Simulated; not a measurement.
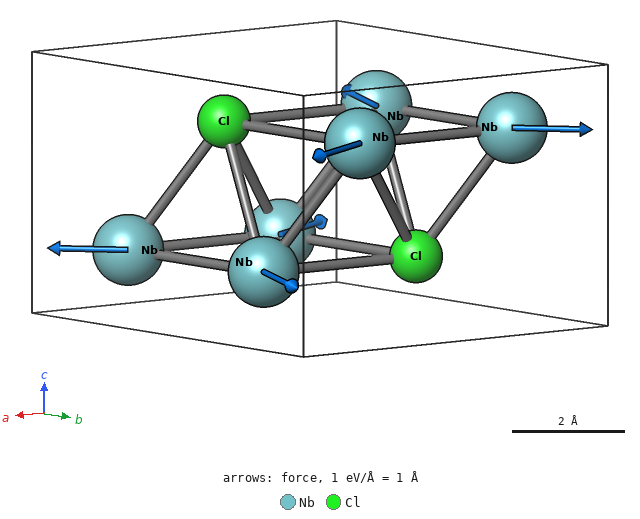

Starting geometry of crystalline Nb₃Cl (built on the Ni3Sn (D0_19)_194 type) (coarse preliminary run) with the computed forces as blue arrows. Style: ball-and-stick. Shown: the cell of the calculation, from a free direction.

Case: Ni3Sn (D0_19) type (P6_3/mmc, No. 194).

Computed with DFT PBE, scalar-relativistic, plane waves, PAW.

The input:
```yaml
crystal:
  lattice:
    - [5.9857820949, 0.0, 0.0]
    - [-2.9928910474, 5.1838393557, 0.0]
    - [0.0, 0.0, 4.8045136913]
  atoms:
    - { symbol: Nb, position: [0.833, 0.666, 0.25] }
    - { symbol: Nb, position: [0.167, 0.833, 0.75] }
    - { symbol: Nb, position: [0.334, 0.167, 0.25] }
    - { symbol: Nb, position: [0.167, 0.334, 0.75] }
    - { symbol: Nb, position: [0.833, 0.167, 0.25] }
    - { symbol: Nb, position: [0.666, 0.833, 0.75] }
    - { symbol: Cl, position: [0.3333333333, 0.6666666667, 0.25] }
    - { symbol: Cl, position: [0.6666666667, 0.3333333333, 0.75] }
basis:
  ecutwfc: 420
kpoints:
  mp_grid: { grid: [3, 3, 4] }
hamiltonian:
  xc: pbe
scf:
  occupations: { method: gaussian, width: 0.1 }
  lower_state_search: "off"
output:
  forces: true
  stress: true
  eigenvalues: true
relax:
  adjacent_minimum: "off"
  f_tol: 0.04
  max_steps: 70
  cell: { stress_tol: 0.4 }
```

Command:
```bash
dft run input.yaml --threads 1 --pin off --max-ram 2560MiB --backend cpu --events-out ev --progress --plain --runs-dir out
```

**Is this structure relaxed? If not, where do the atoms go?**

It isn't relaxed: the largest force vector, on Nb atoms, is 1.47 eV/Å. The atoms end up moving mostly along the starting forces (cosine between the two patterns 1.00). Over 3 accepted moves (5 points after the start) the energy falls by 84.3 meV per atom. Largest force component: 1.5 eV/Å at the start, 0.0053 eV/Å at the end. The pressure goes from −4.91 to −0.01 GPa. The line search rejected the trial step at point 1 of the run, counted from 0. The SCF was repeated once at an unchanged geometry on a basis and grid sized afresh for the cell, which shifted the energy by less than 0.05 meV per atom at most. The largest moves relative to the cell, 0.11 Å, are those of Nb1, Nb2, Nb3, Nb4, Nb5 and Nb6. Nb3 goes along [−2 −1 0]. Cl stays in place. Cell: a = b 5.986 → 5.859 Å (−2.1 %), c 4.805 → 4.901 Å (+2.0 %). Volume −2.2 %. Near-neighbour distances that change, for instance: Nb1–Nb3 2.999 → 2.749 Å, Nb1–Nb3 (another image) 2.987 → 3.111 Å, Nb1–Cl8 2.957 → 3.038 Å, Nb1–Cl7 2.993 → 2.932 Å. The space group stays P6_3/mmc (No. 194). Cost: 45 s on 1 thread of Intel(R) Xeon(R) Platinum 8259CL CPU @ 2.50GHz (Skylake/Cascade Lake), with other jobs on the host, peak memory 0.5 GiB.
